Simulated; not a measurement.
C₅F₈ (charge −1): geometry relaxation (part 2 of 2)

Continued. System: C₅F₈, charge −1, multiplicity 2. Method: UKS PBE0-D4/def2-TZVPD.

Geometry of the input (Å):
```
F  1.7851  1.9586  -0.6985
C  1.0071  1.0012  -0.0507
C  1.3769  -0.3631  -0.0226
F  2.5937  -0.7709  0.5360
C  0.2132  -1.1947  0.2686
F  0.1668  -2.4473  -0.3752
F  0.0632  -1.5502  1.6219
C  -0.9916  -0.3036  -0.1664
F  -2.1013  -0.5141  0.6073
F  -1.3567  -0.6035  -1.4555
C  -0.4473  1.1620  -0.1103
F  -0.9024  1.9026  -1.1883
F  -1.0313  1.8287  1.0095
```

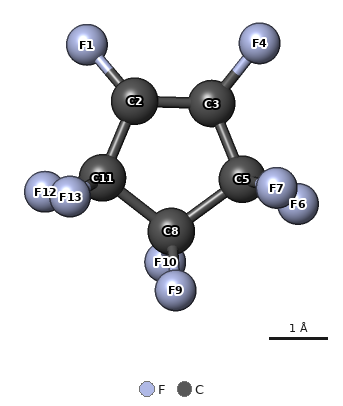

**Figure 1.** The geometry at step 6 of the log (ball-and-stick view, seen on its broad side; atoms are numbered from 1 in the order of the input).

Trajectory as extended XYZ (Å, eV, eV/Å), 10 frames, from step=1 to step=10:
```
13
Properties=species:S:1:pos:R:3:forces:R:3 step=1 energy=-26904.57949
F     1.7851    1.9586   -0.6985   -0.4337  -0.5175   0.3010
C     1.0071    1.0012   -0.0507    0.1013  -0.0907  -0.0953
C     1.3769   -0.3631   -0.0226    0.0735   0.1391   0.0959
F     2.5937   -0.7709    0.5360   -0.6646   0.2249  -0.2313
C     0.2132   -1.1947    0.2686   -0.0754  -0.4849   0.2515
F     0.1668   -2.4473   -0.3752    0.0275   0.9133   0.4662
F     0.0632   -1.5502    1.6219    0.0593   0.1977  -0.8733
C    -0.9916   -0.3036   -0.1664   -0.3778  -0.1527  -0.1527
F    -2.1013   -0.5141    0.6073    0.7164   0.1372  -0.5169
F    -1.3567   -0.6035   -1.4555    0.2133   0.1891   0.8514
C    -0.4473    1.1621   -0.1103   -0.3010   0.3828   0.0445
F    -0.9024    1.9026   -1.1883    0.2480  -0.4640   0.7062
F    -1.0313    1.8287    1.0095    0.4133  -0.4743  -0.8471
13
Properties=species:S:1:pos:R:3:forces:R:3 step=2 energy=-26904.66688
F     1.7703    1.9455   -0.6854   -0.1602  -0.1805   0.1391
C     1.0030    0.9946   -0.0385    0.1321   0.0385  -0.0984
C     1.3694   -0.3607   -0.0348    0.1574   0.0412   0.0881
F     2.5713   -0.7665    0.5301   -0.2383   0.0692  -0.1164
C     0.2127   -1.1853    0.2667   -0.1738  -0.4493   0.1467
F     0.1635   -2.4240   -0.3708    0.0269   0.4435   0.2215
F     0.0662   -1.5357    1.6081    0.0511   0.1266  -0.4181
C    -0.9860   -0.3024   -0.1645   -0.1859  -0.0852  -0.1102
F    -2.0848   -0.5094    0.6047    0.3075   0.0658  -0.2084
F    -1.3503   -0.6015   -1.4413    0.0919   0.0766   0.3621
C    -0.4430    1.1527   -0.1105   -0.3648   0.3146   0.1502
F    -0.8919    1.8852   -1.1812    0.1302  -0.2141   0.2797
F    -1.0250    1.8133    0.9931    0.2258  -0.2469  -0.4359
13
Properties=species:S:1:pos:R:3:forces:R:3 step=3 energy=-26904.68734
F     1.7641    1.9447   -0.6635   -0.0002   0.0095  -0.0011
C     0.9999    0.9920   -0.0305    0.0859   0.0027   0.0321
C     1.3653   -0.3605   -0.0402    0.0785   0.0374  -0.0563
F     2.5633   -0.7700    0.5132   -0.0054  -0.0053   0.0003
C     0.2095   -1.1843    0.2669   -0.0377  -0.1042   0.0109
F     0.1617   -2.4102   -0.3637   -0.0021   0.0146  -0.0005
F     0.0694   -1.5239    1.5985   -0.0012   0.0147   0.0229
C    -0.9836   -0.3023   -0.1634    0.0081  -0.0126  -0.0498
F    -2.0739   -0.5050    0.6035   -0.0412  -0.0016   0.0472
F    -1.3474   -0.6021   -1.4304   -0.0061  -0.0088  -0.0257
C    -0.4455    1.1498   -0.1098   -0.0941   0.0735   0.1247
F    -0.8841    1.8711   -1.1807    0.0005   0.0027  -0.0567
F    -1.0232    1.8064    0.9758    0.0151  -0.0228  -0.0481
13
Properties=species:S:1:pos:R:3:forces:R:3 step=4 energy=-26904.68843
F     1.7645    1.9474   -0.6559    0.0071   0.0157  -0.0053
C     1.0011    0.9924   -0.0259    0.0302   0.0034   0.0353
C     1.3661   -0.3603   -0.0439    0.0255   0.0091  -0.0411
F     2.5639   -0.7723    0.5071    0.0164  -0.0092   0.0057
C     0.2096   -1.1851    0.2665   -0.0288  -0.0412  -0.0056
F     0.1602   -2.4105   -0.3625    0.0036  -0.0007  -0.0013
F     0.0712   -1.5216    1.5991    0.0021   0.0073   0.0191
C    -0.9842   -0.3028   -0.1632    0.0062  -0.0114  -0.0261
F    -2.0743   -0.5049    0.6059   -0.0151   0.0001   0.0213
F    -1.3491   -0.6033   -1.4298   -0.0054  -0.0022  -0.0059
C    -0.4461    1.1504   -0.1086   -0.0523   0.0271   0.0661
F    -0.8809    1.8683   -1.1844    0.0032   0.0054  -0.0379
F    -1.0267    1.8080    0.9716    0.0073  -0.0035  -0.0241
13
Properties=species:S:1:pos:R:3:forces:R:3 step=5 energy=-26904.69031
F     1.7704    1.9619   -0.6022   -0.0044  -0.0009   0.0067
C     0.9997    0.9948    0.0024   -0.0293   0.0295  -0.0094
C     1.3649   -0.3582   -0.0522    0.0218  -0.0325   0.0017
F     2.5661   -0.7801    0.4841   -0.0013   0.0049  -0.0022
C     0.2108   -1.1885    0.2592    0.0122  -0.0193  -0.0011
F     0.1614   -2.4082   -0.3794   -0.0027   0.0134  -0.0007
F     0.0852   -1.5365    1.5905   -0.0048   0.0074   0.0047
C    -0.9878   -0.3042   -0.1537    0.0086   0.0114   0.0237
F    -2.0628   -0.4984    0.6397    0.0017   0.0091   0.0036
F    -1.3781   -0.6122   -1.4094   -0.0196  -0.0043  -0.0296
C    -0.4479    1.1519   -0.1145    0.0087  -0.0027   0.0363
F    -0.8562    1.8440   -1.2194    0.0048   0.0057  -0.0330
F    -1.0501    1.8395    0.9306    0.0041  -0.0216  -0.0006
13
Properties=species:S:1:pos:R:3:forces:R:3 step=6 energy=-26904.69057
F     1.7725    1.9659   -0.5874   -0.0123  -0.0083   0.0052
C     0.9984    0.9946    0.0055    0.0011  -0.0089   0.0036
C     1.3661   -0.3586   -0.0540    0.0132   0.0091  -0.0059
F     2.5672   -0.7777    0.4843    0.0037  -0.0078   0.0026
C     0.2121   -1.1900    0.2562   -0.0273   0.0088  -0.0040
F     0.1603   -2.4070   -0.3861    0.0059   0.0020   0.0067
F     0.0875   -1.5396    1.5871    0.0056  -0.0089  -0.0019
C    -0.9889   -0.3043   -0.1517    0.0224  -0.0058   0.0019
F    -2.0577   -0.4940    0.6506   -0.0047  -0.0012   0.0044
F    -1.3908   -0.6150   -1.4039    0.0020   0.0044   0.0020
C    -0.4474    1.1510   -0.1170   -0.0025   0.0022  -0.0149
F    -0.8493    1.8380   -1.2292   -0.0056   0.0047   0.0010
F    -1.0547    1.8425    0.9215   -0.0015   0.0096  -0.0007
13
Properties=species:S:1:pos:R:3:forces:R:3 step=7 energy=-26904.69067
F     1.7727    1.9687   -0.5739    0.0021   0.0028   0.0017
C     0.9973    0.9947    0.0116   -0.0080  -0.0039  -0.0067
C     1.3664   -0.3584   -0.0552    0.0012   0.0048   0.0003
F     2.5677   -0.7793    0.4816   -0.0035   0.0003   0.0016
C     0.2126   -1.1909    0.2541   -0.0032   0.0045   0.0054
F     0.1612   -2.4055   -0.3921   -0.0009  -0.0005  -0.0013
F     0.0915   -1.5460    1.5840    0.0006  -0.0001  -0.0071
C    -0.9892   -0.3042   -0.1486   -0.0069   0.0023  -0.0030
F    -2.0536   -0.4912    0.6607    0.0052  -0.0016  -0.0037
F    -1.3993   -0.6165   -1.3979    0.0032  -0.0010   0.0084
C    -0.4478    1.1515   -0.1197    0.0082  -0.0073  -0.0079
F    -0.8438    1.8321   -1.2391    0.0019  -0.0062   0.0156
F    -1.0602    1.8509    0.9102    0.0000   0.0059  -0.0035
13
Properties=species:S:1:pos:R:3:forces:R:3 step=8 energy=-26904.69071
F     1.7735    1.9704   -0.5685   -0.0031  -0.0033   0.0028
C     0.9969    0.9946    0.0126   -0.0058  -0.0049  -0.0047
C     1.3668   -0.3581   -0.0556   -0.0031   0.0045   0.0016
F     2.5671   -0.7789    0.4832    0.0023  -0.0014   0.0023
C     0.2128   -1.1912    0.2527    0.0001  -0.0024   0.0083
F     0.1612   -2.4046   -0.3960   -0.0005   0.0016  -0.0023
F     0.0930   -1.5492    1.5818    0.0025   0.0028  -0.0063
C    -0.9897   -0.3042   -0.1472   -0.0037  -0.0020  -0.0008
F    -2.0516   -0.4903    0.6656    0.0050   0.0014  -0.0039
F    -1.4036   -0.6179   -1.3948    0.0011   0.0028   0.0057
C    -0.4477    1.1514   -0.1210    0.0075   0.0004  -0.0037
F    -0.8419    1.8289   -1.2426   -0.0022   0.0008   0.0019
F    -1.0613    1.8549    0.9056   -0.0003  -0.0002  -0.0010
13
Properties=species:S:1:pos:R:3:forces:R:3 step=9 energy=-26904.69073
F     1.7740    1.9710   -0.5648    0.0001  -0.0001   0.0001
C     0.9963    0.9941    0.0121   -0.0030  -0.0035  -0.0011
C     1.3674   -0.3582   -0.0555    0.0011   0.0014  -0.0021
F     2.5667   -0.7781    0.4867    0.0011  -0.0005   0.0017
C     0.2131   -1.1916    0.2515   -0.0002  -0.0016   0.0033
F     0.1610   -2.4036   -0.3997   -0.0002   0.0006  -0.0012
F     0.0945   -1.5519    1.5796    0.0014   0.0002   0.0006
C    -0.9899   -0.3041   -0.1462    0.0027  -0.0007  -0.0005
F    -2.0496   -0.4891    0.6695   -0.0025   0.0002   0.0026
F    -1.4072   -0.6185   -1.3922   -0.0011   0.0002  -0.0040
C    -0.4475    1.1513   -0.1224    0.0031   0.0023   0.0006
F    -0.8415    1.8271   -1.2453   -0.0011   0.0008  -0.0011
F    -1.0617    1.8573    0.9024   -0.0014   0.0007   0.0011
13
Properties=species:S:1:pos:R:3:forces:R:3 step=10 energy=-26904.69073
F     1.7742    1.9711   -0.5639   -0.0004  -0.0005   0.0006
C     0.9960    0.9937    0.0111   -0.0005   0.0008  -0.0001
C     1.3678   -0.3584   -0.0556    0.0011   0.0002  -0.0007
F     2.5663   -0.7775    0.4897    0.0010  -0.0003   0.0003
C     0.2133   -1.1919    0.2511   -0.0024  -0.0028  -0.0003
F     0.1608   -2.4032   -0.4015    0.0001   0.0006   0.0005
F     0.0955   -1.5532    1.5787    0.0001   0.0017  -0.0018
C    -0.9900   -0.3040   -0.1458   -0.0008  -0.0002   0.0004
F    -2.0489   -0.4886    0.6711    0.0006  -0.0002  -0.0012
F    -1.4088   -0.6186   -1.3915    0.0017   0.0007   0.0032
C    -0.4474    1.1513   -0.1230   -0.0010  -0.0002   0.0011
F    -0.8419    1.8267   -1.2461   -0.0003   0.0012  -0.0016
F    -1.0615    1.8583    0.9016    0.0007  -0.0008  -0.0006
```

Results in brief:

| quantity | value |
| --- | --- |
| outcome | converged |
| total energy | −26904.6908 eV |
| mean-field energy | −26904.3420 eV |
| ⟨S²⟩ | 0.762 |
| SCF solution under orbital rotations | stable |
| largest force (length of the vector) at the end | 0.004 eV/Å |
| hardware | 8 threads of Arm Neoverse V2, 24 GiB of memory available, shared host |
| wall time | 4.8 min (CPU time 37 min) |
| peak memory | 4.3 GiB |
